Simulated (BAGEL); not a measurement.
**C5H10O (cyclopentanol): HF/STO-3G (density fitting with cc-pvqz-jkfit)**

Aim: the energy change on altering one bond length of C5H10O (cyclopentanol) at HF/STO-3G (density fitting with cc-pvqz-jkfit), from 2 runs. 

Program for the calculation: BAGEL 1.2.2.

1 further run of the same task is left out (set aside as unsound or not needed).

### 1 Starting point

The species is C5H10O (16 atoms), meant as a singlet with charge 0. As SMILES, `OC1CCCC1`. The shape is that of a PBE0-D4/def2-TZVP optimisation. This is one conformer, not always the lowest.

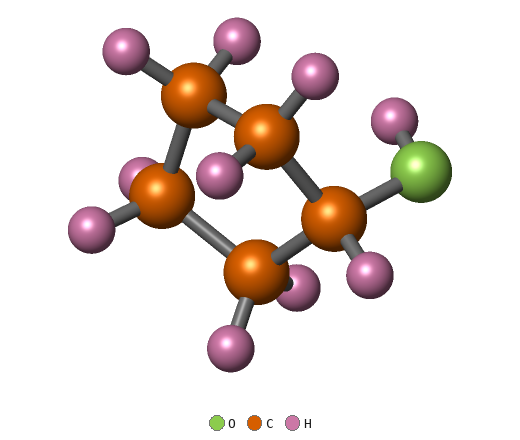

The structure, seen from a chosen angle (oxygen green, carbon orange, hydrogen pink).

### 2 A single-point energy at HF/STO-3G (density fitting with cc-pvqz-jkfit)

Input file calc.json:

```json
{ "bagel" : [

{
  "title" : "molecule",
  "basis" : "sto-3g",
  "df_basis" : "cc-pvqz-jkfit",
  "angstrom" : true,
  "geometry" : [
    { "atom" : "O", "xyz" : [       0.395280,       2.037580,       0.510240 ] },
    { "atom" : "C", "xyz" : [       0.339420,       0.684520,       0.932600 ] },
    { "atom" : "C", "xyz" : [       1.267900,      -0.226220,       0.110430 ] },
    { "atom" : "C", "xyz" : [       0.367510,      -0.975980,      -0.894860 ] },
    { "atom" : "C", "xyz" : [      -1.024560,      -0.356480,      -0.734960 ] },
    { "atom" : "C", "xyz" : [      -1.046780,       0.080720,       0.725460 ] },
    { "atom" : "H", "xyz" : [       0.157330,       2.074940,      -0.420280 ] },
    { "atom" : "H", "xyz" : [       0.623740,       0.716690,       1.985710 ] },
    { "atom" : "H", "xyz" : [       2.030600,       0.385540,      -0.375750 ] },
    { "atom" : "H", "xyz" : [       1.796190,      -0.926660,       0.761020 ] },
    { "atom" : "H", "xyz" : [       0.737580,      -0.915300,      -1.920000 ] },
    { "atom" : "H", "xyz" : [       0.324400,      -2.038130,      -0.639810 ] },
    { "atom" : "H", "xyz" : [      -1.139870,       0.513970,      -1.392260 ] },
    { "atom" : "H", "xyz" : [      -1.830240,      -1.045770,      -0.993960 ] },
    { "atom" : "H", "xyz" : [      -1.160320,      -0.798390,       1.369600 ] },
    { "atom" : "H", "xyz" : [      -1.838180,       0.788950,       0.976830 ] }
  ]
},

{ "title" : "hf" },

{ "title" : "print", "file" : "orbitals.molden", "orbitals" : true }

]}
```

Started as:

```bash
$ BAGEL_NUM_THREADS=1 BAGEL calc.json > calc.out
```

The program printed:

```text
* using 1 threads per process

  ===============================================================
  ===============================================================

  *** Geometry ***

  { "atom" : "O", "xyz" : [      0.746971,      3.850468,      0.964214 ] },
  { "atom" : "C", "xyz" : [      0.641411,      1.293555,      1.762359 ] },
  { "atom" : "C", "xyz" : [      2.395984,     -0.427494,      0.208682 ] },
  { "atom" : "C", "xyz" : [      0.694493,     -1.844335,     -1.691040 ] },
  { "atom" : "C", "xyz" : [     -1.936138,     -0.673650,     -1.388873 ] },
  { "atom" : "C", "xyz" : [     -1.978128,      0.152539,      1.370921 ] },
  { "atom" : "H", "xyz" : [      0.297311,      3.921068,     -0.794214 ] },
  { "atom" : "H", "xyz" : [      1.178698,      1.354348,      3.752448 ] },
  { "atom" : "H", "xyz" : [      3.837278,      0.728565,     -0.710065 ] },
  { "atom" : "H", "xyz" : [      3.394307,     -1.751134,      1.438119 ] },
  { "atom" : "H", "xyz" : [      1.393824,     -1.729666,     -3.628274 ] },
  { "atom" : "H", "xyz" : [      0.613027,     -3.851508,     -1.209066 ] },
  { "atom" : "H", "xyz" : [     -2.154042,      0.971263,     -2.630990 ] },
  { "atom" : "H", "xyz" : [     -3.458652,     -1.976219,     -1.878312 ] },
  { "atom" : "H", "xyz" : [     -2.192687,     -1.508738,      2.588169 ] },
  { "atom" : "H", "xyz" : [     -3.473657,      1.490899,      1.845941 ] },

  Number of auxiliary basis functions:     1146

  Since a DF basis is specified, we compute 2- and 3-index integrals:
    o Being stored without compression. Storage requirement is 0.015 GB

  Number of basis functions:       40
  Number of electrons      :       48

    * METHOD: MOLECULE                             1.81

  *** RHF ***

  === Nuclear Repulsion ===
   258.0958461840

      * DIIS with orbital gradients will be used.

  === RHF iteration (sto-3g) ===
      0       -266.64030909          0.01165271           0.14
      1       -266.71386097          0.00302127           0.14
      2       -266.71860130          0.00068009           0.13
      3       -266.71896408          0.00005200           0.13
      4       -266.71896643          0.00001367           0.14
      5       -266.71896661          0.00000215           0.14
      6       -266.71896661          0.00000055           0.13
      7       -266.71896661          0.00000016           0.13
      8       -266.71896661          0.00000003           0.13
      9       -266.71896661          0.00000001           0.13
    * SCF iteration converged.

    * Permanent dipole moment:
           (    0.147367,     0.487318,     0.345294) a.u.

    * METHOD: HF                                   1.62

    * METHOD: PRINT                                0.00

  ===============================================================
```

Wall time 3.6 s (1 thread of Arm Neoverse V1, shared host); peak memory 0.13 GiB.

### 3 The distorted shape, same level

Input file job.json:

```json
{ "bagel" : [

{
  "title" : "molecule",
  "basis" : "sto-3g",
  "df_basis" : "cc-pvqz-jkfit",
  "angstrom" : true,
  "geometry" : [
    { "atom" : "O", "xyz" : [       0.514259,       2.018899,       0.975517 ] },
    { "atom" : "C", "xyz" : [       0.458399,       0.665839,       1.397877 ] },
    { "atom" : "C", "xyz" : [       1.386879,      -0.244901,       0.575707 ] },
    { "atom" : "C", "xyz" : [       0.486489,      -0.994661,      -0.429583 ] },
    { "atom" : "C", "xyz" : [      -0.905581,      -0.375161,      -0.269683 ] },
    { "atom" : "C", "xyz" : [      -0.927801,       0.062039,       1.190737 ] },
    { "atom" : "H", "xyz" : [       0.157330,       2.074940,      -0.420280 ] },
    { "atom" : "H", "xyz" : [       0.742719,       0.698009,       2.450987 ] },
    { "atom" : "H", "xyz" : [       2.149579,       0.366859,       0.089527 ] },
    { "atom" : "H", "xyz" : [       1.915169,      -0.945341,       1.226297 ] },
    { "atom" : "H", "xyz" : [       0.856559,      -0.933981,      -1.454723 ] },
    { "atom" : "H", "xyz" : [       0.443379,      -2.056811,      -0.174533 ] },
    { "atom" : "H", "xyz" : [      -1.020891,       0.495289,      -0.926983 ] },
    { "atom" : "H", "xyz" : [      -1.711261,      -1.064451,      -0.528683 ] },
    { "atom" : "H", "xyz" : [      -1.041341,      -0.817071,       1.834877 ] },
    { "atom" : "H", "xyz" : [      -1.719201,       0.770269,       1.442107 ] }
  ]
},

{ "title" : "hf" },

{ "title" : "print", "file" : "orbitals.molden", "orbitals" : true }

]}
```

Started as:

```bash
$ BAGEL_NUM_THREADS=1 BAGEL job.json > job.out
```

The program printed:

```text
* using 1 threads per process

  ===============================================================
  ===============================================================

  *** Geometry ***

  { "atom" : "O", "xyz" : [      0.971809,      3.815166,      1.843460 ] },
  { "atom" : "C", "xyz" : [      0.866249,      1.258253,      2.641605 ] },
  { "atom" : "C", "xyz" : [      2.620821,     -0.462796,      1.087929 ] },
  { "atom" : "C", "xyz" : [      0.919331,     -1.879637,     -0.811794 ] },
  { "atom" : "C", "xyz" : [     -1.711300,     -0.708952,     -0.509627 ] },
  { "atom" : "C", "xyz" : [     -1.753290,      0.117237,      2.250167 ] },
  { "atom" : "H", "xyz" : [      0.297311,      3.921068,     -0.794214 ] },
  { "atom" : "H", "xyz" : [      1.403535,      1.319046,      4.631694 ] },
  { "atom" : "H", "xyz" : [      4.062116,      0.693263,      0.169182 ] },
  { "atom" : "H", "xyz" : [      3.619145,     -1.786436,      2.317365 ] },
  { "atom" : "H", "xyz" : [      1.618662,     -1.764968,     -2.749028 ] },
  { "atom" : "H", "xyz" : [      0.837865,     -3.886809,     -0.329820 ] },
  { "atom" : "H", "xyz" : [     -1.929204,      0.935961,     -1.751744 ] },
  { "atom" : "H", "xyz" : [     -3.233815,     -2.011521,     -0.999066 ] },
  { "atom" : "H", "xyz" : [     -1.967849,     -1.544040,      3.467415 ] },
  { "atom" : "H", "xyz" : [     -3.248819,      1.455597,      2.725187 ] },

  Number of auxiliary basis functions:     1146

  Since a DF basis is specified, we compute 2- and 3-index integrals:
    o Being stored without compression. Storage requirement is 0.015 GB

  Number of basis functions:       40
  Number of electrons      :       48

    * METHOD: MOLECULE                             1.80

  *** RHF ***

  === Nuclear Repulsion ===
   256.1822739233

      * DIIS with orbital gradients will be used.

  === RHF iteration (sto-3g) ===
      0       -266.49615403          0.01446288           0.13
      1       -266.59131421          0.00587814           0.13
      2       -266.60612150          0.00089850           0.13
      3       -266.60677934          0.00007968           0.13
      4       -266.60678472          0.00003005           0.13
      5       -266.60678561          0.00000735           0.13
      6       -266.60678567          0.00000301           0.13
      7       -266.60678569          0.00000119           0.14
      8       -266.60678569          0.00000052           0.13
      9       -266.60678569          0.00000018           0.13
     10       -266.60678569          0.00000006           0.13
     11       -266.60678569          0.00000002           0.13
     12       -266.60678569          0.00000001           0.14
    * SCF iteration converged.

    * Permanent dipole moment:
           (    0.106676,     0.514633,     0.175392) a.u.

    * METHOD: HF                                   1.98

    * METHOD: PRINT                                0.00

  ===============================================================
```

It took 3.9 s on 1 thread of Arm Neoverse V1, shared host; peak memory 0.13 GiB.

### 4 Results

At HF/STO-3G (density fitting with cc-pvqz-jkfit):

| quantity | value |
| --- | --- |
| first shape: total energy | -266.71897 Eh |
| first shape: dipole moment | 1.56 D |
| first shape: HOMO energy | -9.13 eV |
| first shape: LUMO energy | 14.46 eV |
| first shape: HOMO–LUMO gap | 23.59 eV |
| distorted shape: total energy | -266.60679 Eh |
| distorted shape: dipole moment | 1.41 D |
| distorted shape: HOMO energy | -9.15 eV |
| distorted shape: LUMO energy | 8.22 eV |
| distorted shape: HOMO–LUMO gap | 17.37 eV |
| energy change with the O1–H7 bond stretched from 0.961 to 1.442 Å | 3.053 eV |

What this shows: With the O1–H7 bond stretched from 0.961 to 1.442 Å the energy rises by 3.05 eV (70 kcal/mol). The first shape isn't relaxed at this level, so the change isn't measured from a minimum. The minimal basis adds a large error of its own.
